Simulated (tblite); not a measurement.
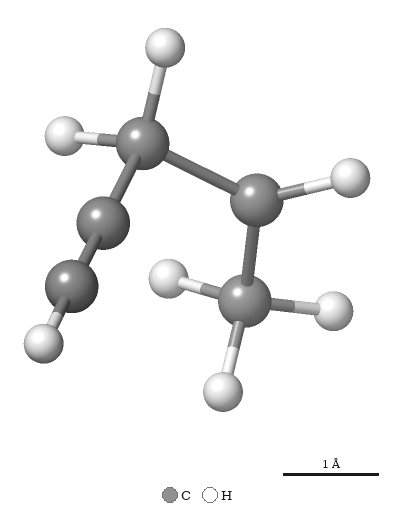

This is the input geometry for a relaxation of C$_{5}$H$_{7}$ (multiplicity 2). Style: ball-and-stick. Shown from a free direction.

All numbers below come from tblite, GFN2-xTB geometry optimisation, gas phase.

```xyz
12

C     2.4777    0.1072   -0.8636
C     1.4438   -0.4092   -0.5156
C     0.2129   -1.0619   -0.0703
C    -0.5724   -0.1261    0.7944
C    -1.4819    0.8809    0.2152
H     3.3685    0.5765   -1.1802
H    -0.3965   -1.3520   -0.9437
H     0.4361   -1.9683    0.4893
H    -0.3216   -0.0796    1.8590
H    -2.1654    1.2671    0.9772
H    -2.0891    0.4458   -0.5944
H    -0.9109    1.7189   -0.1934
```

Where does the relaxation end?

After 33 geometry steps the energy has fallen by 0.040 eV. H9 moves most after the best rigid fit: 0.15 Å. By element the largest moves are H 0.15 Å, C 0.07 Å. Some distances before and after: C4–H9 1.095 → 1.077 Å, C3–C4 1.497 → 1.487 Å, C1–C2 1.207 → 1.197 Å, C3–H7 1.104 → 1.095 Å. Among the angles between lasting bonds that change: C2–C3–H8 110.8° → 108.3°, C1–C2–C3 178.4° → 175.9°.

The structure at the end:

```xyz
12

C     2.4190    0.1237   -0.8252
C     1.4244   -0.4625   -0.5074
C     0.1806   -1.0886   -0.0727
C    -0.5567   -0.1358    0.7982
C    -1.4680    0.8697    0.2155
H     3.2994    0.6129   -1.1188
H    -0.4102   -1.3445   -0.9580
H     0.4283   -2.0079    0.4683
H    -0.2072    0.0023    1.8077
H    -2.1507    1.2618    0.9680
H    -2.0454    0.4444   -0.6063
H    -0.9124    1.7237   -0.1955
```

After the run, drawn alike:

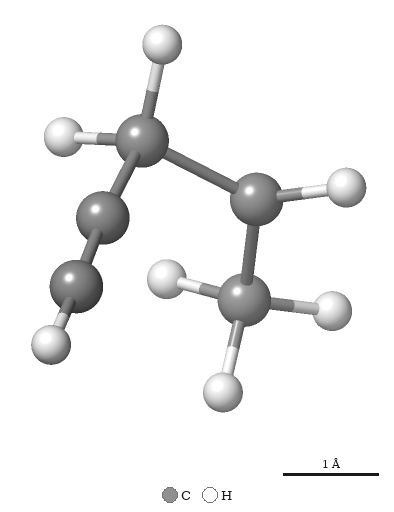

Time and hardware: the GFN2-xTB geometry optimisation behind this (12 atoms in its input) took 0.2 s on one thread of Arm Neoverse N1, with a peak memory of 0.18 GiB. The host was shared, so the time is rough.
